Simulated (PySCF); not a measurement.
# Geometry relaxation, with input and output: CH5B

The run: geometry relaxation of CH5B. Method and program: PBE0-D3(BJ)/def2-SVP geometry optimisation, gas phase (PySCF 2.14.0).

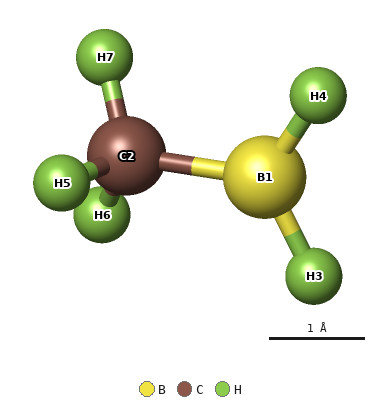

Fig. 1: The structure as given in the input (ball-and-stick view, seen at a tilt; atoms are numbered from 1 in the order of the input). Bond lengths as drawn: B–C 1.56 Å, B–H 1.17 Å and C–H 1.09 Å.

Input
```
{"job": {"xc": "PBE0", "basis": "def2-SVP", "d3": "d3bj", "grid": 1, "kind": "geom"}, "charge": 0, "multiplicity": 1}
B      0.894107     0.100648    -0.004378
C     -0.658511    -0.089819    -0.028273
H      1.596667    -0.807266     0.222667
H      1.362896     1.159655    -0.171017
H     -1.013194     0.056208     0.994838
H     -0.979621    -1.087169    -0.319360
H     -1.189105     0.636621    -0.639240
```

The first line tells a small driver script what to run in PySCF; the rest is the geometry in Å.

Machine: 1 CPU thread, shared host.

Launch command:
```bash
OMP_NUM_THREADS=1 python <driver script> task.json out
```

The program's output
```
step   0  E = -65.79521373  max force = 0.025314
step   1  E = -65.79743982  max force = 0.002961
step   2  E = -65.79748918  max force = 0.000469
step   3  E = -65.79749755  max force = 0.000269
optimisation converged
```

Trajectory as extended XYZ (Å, eV, eV/Å), 4 frames, from step=0 to step=3
```
7
Properties=species:S:1:pos:R:3:forces:R:3 step=0 energy=-1790.37896
B     0.8941    0.1007   -0.0044   -1.3017  -0.1590  -0.0028
C    -0.6585   -0.0898   -0.0283    0.5366   0.0063  -0.3717
H     1.5967   -0.8073    0.2227    0.6742  -0.7895   0.2089
H     1.3629    1.1597   -0.1710    0.4718   0.9432  -0.1372
H    -1.0132    0.0562    0.9948   -0.0967   0.0845   0.5452
H    -0.9796   -1.0872   -0.3194   -0.0917  -0.4765  -0.0394
H    -1.1891    0.6366   -0.6392   -0.1925   0.3909  -0.2030
7
Properties=species:S:1:pos:R:3:forces:R:3 step=1 energy=-1790.43953
B     0.8755    0.1008    0.0065    0.1307   0.0080  -0.0360
C    -0.6622   -0.0958   -0.0583   -0.1523  -0.0245  -0.0252
H     1.6169   -0.8272    0.2572   -0.0430   0.0330   0.0158
H     1.3771    1.1956   -0.1465   -0.0340  -0.0331   0.0303
H    -1.0036    0.0566    0.9898    0.0524   0.0010  -0.0300
H    -0.9893   -1.1103   -0.3323    0.0243   0.0021   0.0246
H    -1.2030    0.6493   -0.6608    0.0219   0.0134   0.0204
7
Properties=species:S:1:pos:R:3:forces:R:3 step=2 energy=-1790.44088
B     0.8759    0.0995    0.0016    0.0032   0.0012   0.0038
C    -0.6643   -0.0972   -0.0649    0.0029  -0.0055  -0.0241
H     1.6125   -0.8277    0.2626   -0.0129   0.0127   0.0000
H     1.3734    1.1963   -0.1396   -0.0097  -0.0144   0.0066
H    -0.9880    0.0595    0.9874    0.0160   0.0028  -0.0008
H    -0.9923   -1.1127   -0.3307    0.0006  -0.0013   0.0082
H    -1.2057    0.6511   -0.6618    0.0000   0.0046   0.0063
7
Properties=species:S:1:pos:R:3:forces:R:3 step=3 energy=-1790.44111
B     0.8750    0.0990    0.0026   -0.0100  -0.0018  -0.0038
C    -0.6639   -0.0982   -0.0713    0.0138  -0.0005  -0.0050
H     1.6094   -0.8276    0.2684    0.0016  -0.0007   0.0013
H     1.3710    1.1964   -0.1314    0.0012   0.0013   0.0019
H    -0.9792    0.0622    0.9833   -0.0024   0.0014   0.0029
H    -0.9942   -1.1142   -0.3314   -0.0023  -0.0001   0.0015
H    -1.2064    0.6512   -0.6655   -0.0019   0.0002   0.0012
```

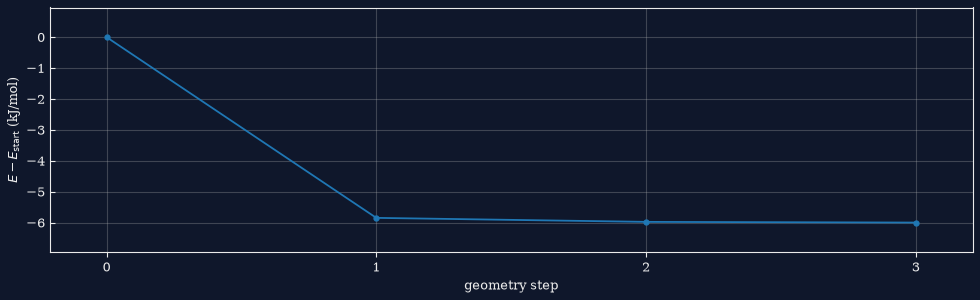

Fig. 2: Progress of the relaxation, step by step (steps are counted from 0).

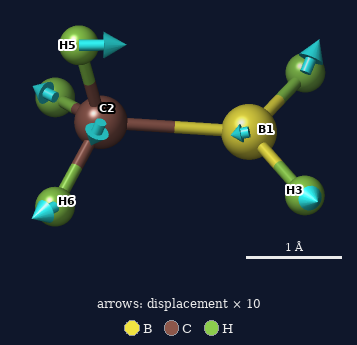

Fig. 3: The starting structure with the displacements as teal arrows, magnified 10 times (ball-and-stick view, seen at a tilt). The two geometries are laid on each other by the best rigid fit. The atom that moves furthest after the best rigid fit is H5 (0.051 Å). Largest moves by element: H 0.051 Å, C 0.034 Å, B 0.020 Å. Among the contacts that change: B1–H3 1.170 → 1.212 Å, C2–H5 1.093 → 1.112 Å, C2–H6 1.087 → 1.100 Å, B1–C2 1.564 → 1.553 Å. Among the angles that change: B1–C2–H5 107.0° → 102.6°, H6–C2–H7 108.6° → 110.7°. After 3 geometry steps the energy has fallen by 6.00 kJ/mol. The largest force component goes from 1.3 to 0.014 eV/Å. (Atoms are counted from 1 in the order of the input.)

Summary

```json
{"quantity": "outcome", "value": "converged"}
{"quantity": "total energy", "value": "−65.797498 hartree"}
{"quantity": "dipole moment", "value": "0.78 D"}
{"quantity": "point group", "value": "Cs"}
{"quantity": "wall time", "value": "2.3 s"}
{"quantity": "peak memory", "value": "0.27 GiB"}
```

Hardware: one thread of Arm Neoverse V1. The machine was shared with other jobs.
